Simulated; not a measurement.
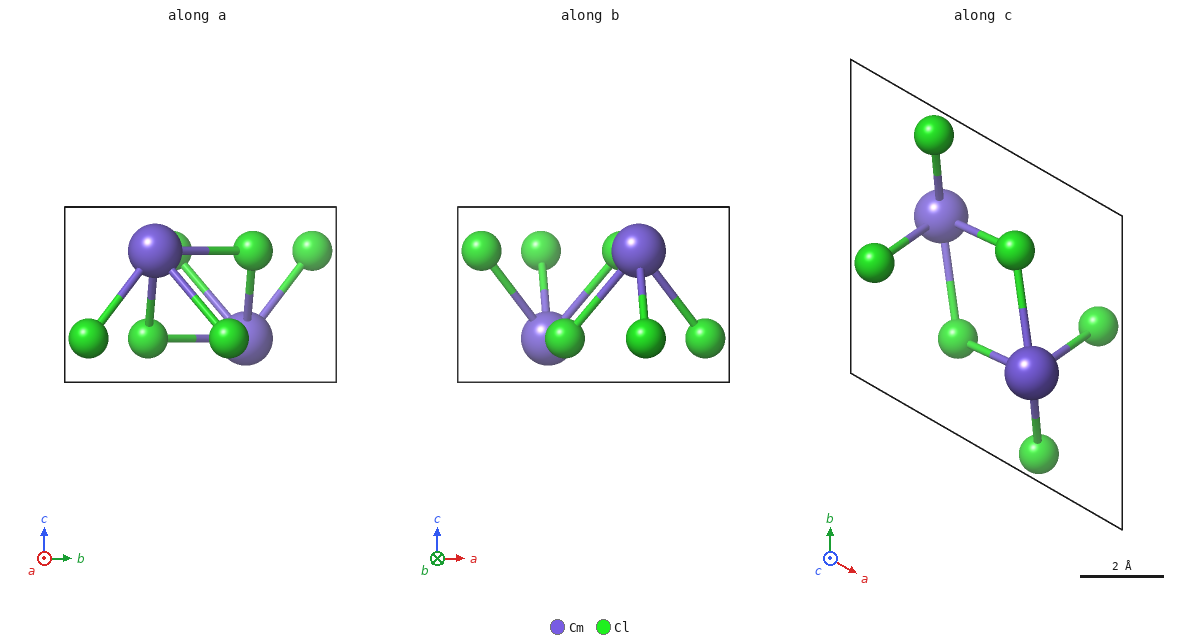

Ball-and-stick representation of a periodic structure, projected along the a axis, along the b axis and along the c axis. The conventional unit cell is outlined; an atom on or near a face, edge or corner is repeated at each equivalent position.

The bonds drawn are Cl–Cm up to 3.52 Å (cut-off distances).

Determine the stoichiometry.

CmCl3. The cell holds 2 Cm, 6 Cl, counting shared atoms by their share.

What lattice type does the structure have?

Primitive hexagonal.

What space-group symmetry does the structure have?

P6_3/m (No. 176), with Cm on 2c and Cl on 6h.

What is the topology of the bonding, in broad terms?

The bonds build a three-dimensional framework.

The model was built from a structure type known for this compound. It was relaxed with the program, DFT PBE+U, scalar-relativistic, plane waves, PAW under a constraint or pressure on the cell, so some stress remains.

The PBE+U fixed-volume relaxation behind this (8 atoms in its input) took 16 s of wall time on 4 threads of Intel Xeon Platinum 8488C (Sapphire Rapids), with a peak memory of 0.9 GiB. The host was shared with other jobs. The program was a development build.
